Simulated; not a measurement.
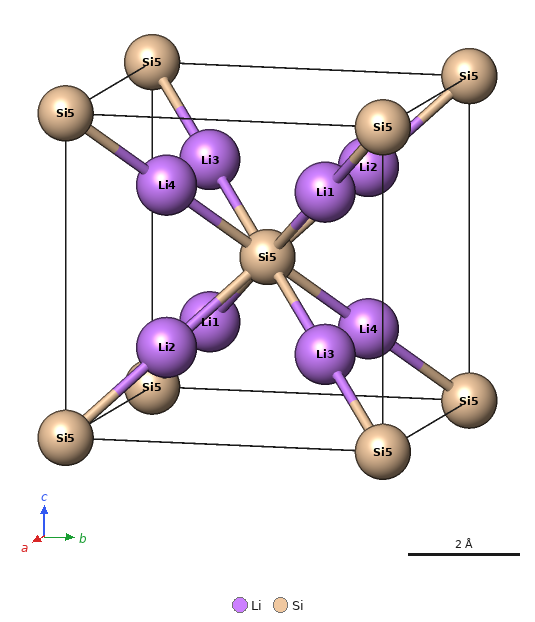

Figure 1. The structure (ball-and-stick view of the cell 2 times as large as that of the calculation, set on its symmetry axes, seen slightly off an axis; atoms are numbered from 1 in the order of the input). An atom can appear more than once, as a periodic image. Near neighbours in the periodic cell (some may lie outside the picture): Li has 2 Si at 2.57 Å; Si has 8 Li at 2.57 Å.

Single-point calculation of Li$_{4}$Si

System: Li$_{4}$Si (Im-3m, 5 atoms in the cell).
Method: DFT, PBE, plane waves, PAW.

The structure was made by a generator, so it may or may not be a known phase.

### Input
```yaml
crystal:
  lattice:
    - [-2.9647080814, 2.9647080814, 2.9647080814]
    - [2.9647080814, -2.9647080814, 2.9647080814]
    - [2.9647080814, 2.9647080814, -2.9647080814]
  atoms:
    - { symbol: Li, position: [0.5, 0.5, 0.5] }
    - { symbol: Li, position: [0.5, 0.0, 0.0] }
    - { symbol: Li, position: [0.0, 0.0, 0.5] }
    - { symbol: Li, position: [0.0, 0.5, 0.0] }
    - { symbol: Si, position: [0.0, 0.0, 0.0] }
basis:
  ECUTWFC: 420
kpoints:
  mp_grid: { grid: [8, 8, 8] }
hamiltonian:
  xc: pbe
scf:
  occupations: { method: gaussian, width: 0.02 }
  max_iter: 50
output:
  forces: true
  eigenvalues: true
  stress: true
```

Launch command:
```bash
dft run input.yaml --threads 1 --pin off --max-ram 2560MiB --backend cpu --events-out ev --progress --plain --runs-dir out
```

### Output
```
Error: YAML parse error: error: line 13 column 3: unknown field `ECUTWFC`, expected one of ecutwfc, ecutrho_ratio, smooth_cutoff_half_width, xc_grid, low_memory, fft_grid_basis, precision, gaussian, splines
  --> <input>:13:3
   |
11 |     - { symbol: Si, position: [0.0, 0.0, 0.0] }
12 | basis:
13 |   ECUTWFC: 420
   |   ^ unknown field `ECUTWFC`, expected one of ecutwfc, ecutrho_ratio, smooth_cutoff_half_width, xc_grid, low_memory, fft_grid_basis, precision, gaussian, splines
14 | kpoints:
15 |   mp_grid: { grid: [8, 8, 8] }
   |
```

### Outcome

- outcome: refused by the program
- space group (tolerance 0.01 Å): Im-3m (229)
- hardware: 1 thread of AMD EPYC (Zen 4), 16 GiB of memory available, shared host

This input holds a deliberate fault: a misspelt key (`basis.ecutwfc`). The program refused the input: “YAML parse error: error: line 13 column 3: unknown field `ECUTWFC`, expected one of ecutwfc, ecutrho_ratio, smooth_cutoff_half_width, xc_grid, low_memory, fft_grid_basis, precision, gaussian, splines --> <input>:13:3 | 11 | - { symbol: Si, position: [0.0, 0.0, 0.0] } 12 | basis: 13 | ECUTWFC: 420 | ^ unknown field …”

Cost: the run behind this (5 atoms in its input) lasted 0.03 s of wall time on one thread of AMD EPYC 9R14 (Zen 4). The machine was shared with other jobs. The program was a development build.
